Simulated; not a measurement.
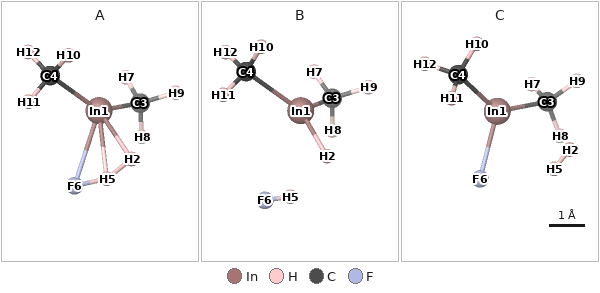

3 geometries from a converged minimum-energy path of C2H8FIn, shuffled. A ball-and-stick model, seen from a free direction.

Method: UKS PBE0-D4/def2-mTZVP. Run with 7 movable images; climbing image; force threshold 0.05 eV/Å; iteration limit 60; starting path through a guess of the saddle point.

Which frame is the top of the path?

A. In order along the path, whose images run from 0 to 8: B (image 0, 0.0 kJ/mol), A (image 6, +30.0 kJ/mol), C (image 8, −51.5 kJ/mol). Breaking: H5–F6 (0.95 → 1.19 at the top → 2.71 Å), In1–H2 (1.79 → 2.03 at the top → 3.07 Å). Forming: H2–H5 (1.68 → 1.02 at the top → 0.75 Å), In1–F6 (2.78 → 2.27 at the top → 2.00 Å).

The run took 30 min on 4 threads of Arm Neoverse N1 (shared host), peak memory 0.41 GiB.
